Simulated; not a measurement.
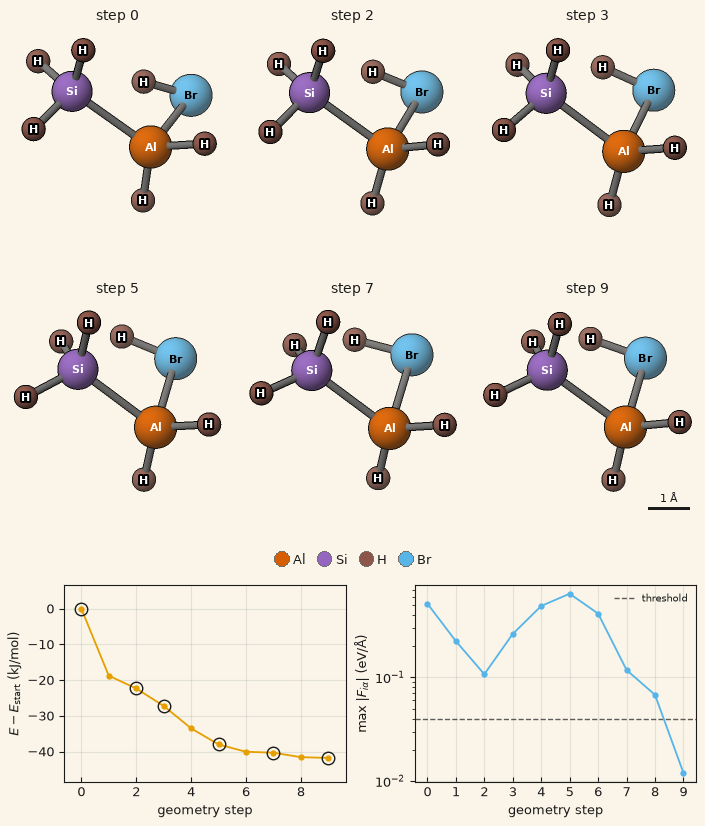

Frames of a constrained relaxation of AlSiH$_{6}$Br, marked on the history of the run. Style: ball-and-stick. Shown from a free direction.

The reaction that was planned forms Al1–Br6, Si2–H5 and breaks Al1–Si2, H5–Br6 (atoms numbered from 1 in input order).

All numbers below come from an electronic-structure code, RKS PBE0-D4/def2-SVP. Set-up: held fixed: the distance between atoms 1 (Al) and 6 (Br), the distance between atoms 2 (Si) and 5 (H), the distance between atoms 1 (Al) and 2 (Si), the distance between atoms 5 (H) and 6 (Br), counting from 1; force threshold 0.04 eV/Å; at most 150 steps.

What happens along the run?

Answer. The largest move after the best rigid fit is that of an H atom, 0.75 Å. Largest moves by element: H 0.75 Å, Br 0.53 Å, Al 0.25 Å, Si 0.21 Å. Among the contacts that change: H–Si 1.485 → 1.535 Å, Al–H 1.565 → 1.593 Å, H–Si 1.479 → 1.501 Å. Among the angles between lasting bonds that change: Al–Br–H 51.1° → 84.2°, Al–Si–H 123.7° → 103.5°, Si–Al–Br 103.4° → 87.1°. After 9 geometry steps the energy has fallen by 41.8 kJ/mol. Largest force component left free by the constraints: 0.51 eV/Å at the start, 0.012 eV/Å at the end. From step 0 to 2: an H atom moves most (0.31 Å), energy −22.4 kJ/mol. From step 2 to 3: an H atom moves most (0.19 Å), energy −4.88 kJ/mol. From step 3 to 5: an H atom moves most (0.37 Å), energy −10.8 kJ/mol. From step 5 to 7: the Br atom moves most (0.20 Å), energy −2.32 kJ/mol. From step 7 to 9: the Br atom moves most (0.18 Å), energy −1.47 kJ/mol.

```tsv
step	E − E(0), kJ/mol	largest force component, eV/Å
0	0.00	0.5149
1	-18.78	0.2239
2	-22.35	0.1074
3	-27.23	0.2631
4	-33.51	0.4895
5	-38.00	0.6426
6	-40.06	0.4133
7	-40.32	0.1180
8	-41.57	0.0679
9	-41.79	0.0120
```

Cost: the PBE0-D4/def2-SVP run behind this (9 atoms in its input) took 18 s (wall time) on 4 threads of Arm Neoverse V1. Command: `dft run in.yaml --threads 4 --pin off --events-out ev --progress --plain --max-ram 9574MiB`. The host was shared, so the time is rough. The program was a development build.
